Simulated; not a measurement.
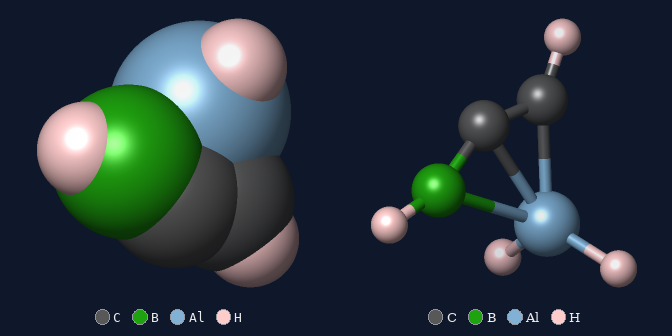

The same structure drawn twice, from different directions.

Identify the structure.

Formula C2H4AlB. The point group is Cs.

More results for the same structure follow; atom numbers are the same in all pictures, views and colours differ. The geometry was computed by an optimisation with PBE0-D4/def2-TZVP. No frequency run is at hand to confirm it as a minimum.

## Geometry

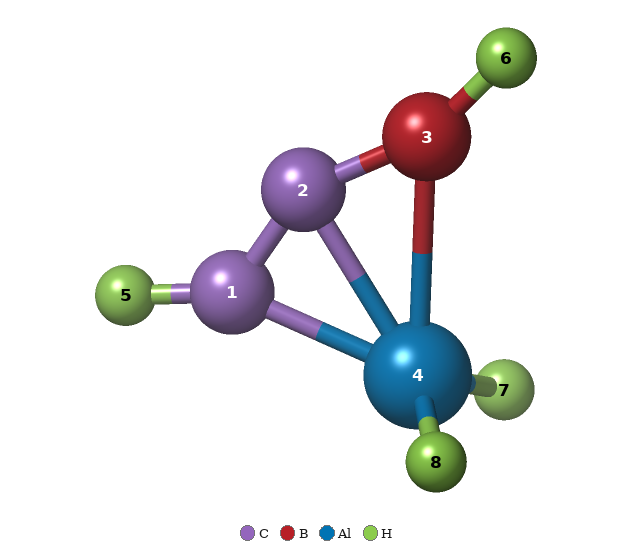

Atoms carry their numbers in the input. No frequency run is at hand to confirm it as a minimum.

Give the bond lengths.

```csv
bond,length (Å)
C1–C2,1.307
C1–Al4,2.014
C1–H5,1.083
C2–B3,1.393
C2–Al4,2.152
B3–Al4,2.436
B3–H6,1.173
Al4–H7,1.584
Al4–H8,1.584
```

## Dipole moment

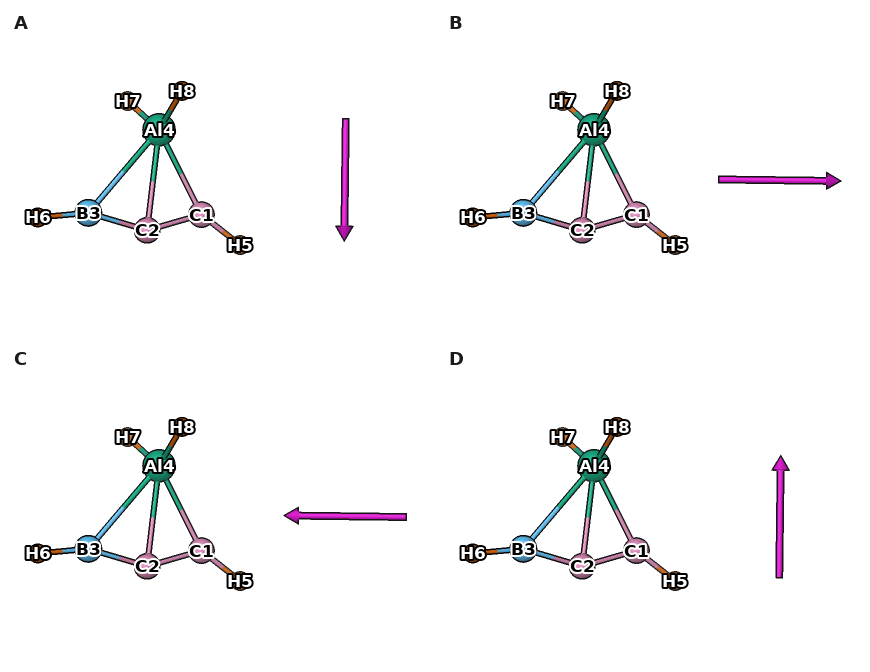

The same molecule four times, each with an arrow. No frequency run is at hand to confirm it as a minimum. Properties computed with RKS PBE0-D4/def2-TZVP.

> Which arrow points along the dipole moment, from the negative to the positive end?

A. The dipole moment is 1.88 D; it points from the side of H7, H8 to the side of H5 (the outermost atoms at the two ends).

## Charges

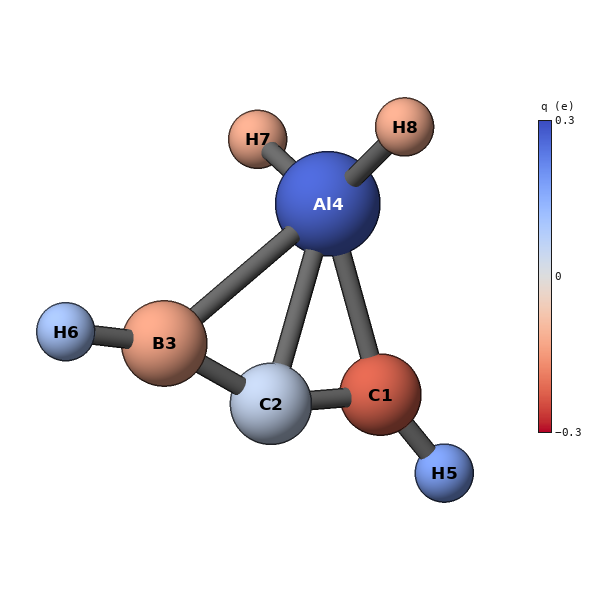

Atoms are coloured by their Mulliken charges. No frequency run is at hand to confirm it as a minimum. Properties computed with RKS PBE0-D4/def2-TZVP.

List the Mulliken charges.

```json
{"atom": "C1", "value (e)": "−0.21"}
{"atom": "C2", "value (e)": "0.05"}
{"atom": "B3", "value (e)": "−0.13"}
{"atom": "Al4", "value (e)": "0.26"}
{"atom": "H5", "value (e)": "0.17"}
{"atom": "H6", "value (e)": "0.10"}
{"atom": "H7", "value (e)": "−0.11"}
{"atom": "H8", "value (e)": "−0.11"}
```

## Electronic properties

No frequency run is at hand to confirm it as a minimum. Level of theory: RKS PBE0-D4/def2-TZVPP.

> Estimate the dispersion correction.

−12.7 kJ/mol.

> Give the HOMO–LUMO gap at this level.

3.90 eV.

> Give the HOMO energy (Kohn–Sham orbital) at this level.

−7.09 eV.

Mulliken values depend strongly on the basis set and can even reverse the polarity of a bond.

Wall times with 8 atoms in the input: PBE0-D4/def2-TZVPP, 2.6 s; PBE0-D4/def2-TZVP, 27 s. They ran on 2 threads of Arm Neoverse V2. Launch command: `dft run in.yaml --threads 2 --pin off --events-out ev --progress --plain --max-ram 4352MiB`. Each time covers all that its run computed. The hosts were shared with other jobs. The program was a development build.
